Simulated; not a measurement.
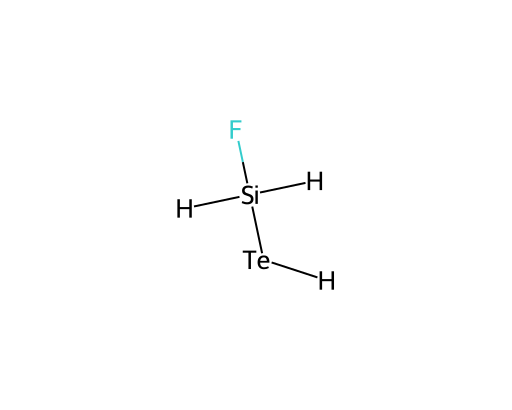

Simulated data, not a measurement (program: the program).

Write the SMILES.

F[SiH2][TeH]

What is the molecular formula?

FH3SiTe.

An optimisation with PBE0-D4/def2-TZVP gave a structure of which point group?

C1.

The PBE0-D4/def2-TZVP relaxation behind this (6 atoms in its input) took 29 s on 2 threads of Arm Neoverse V1. The host was shared with other jobs. The program was a development build.
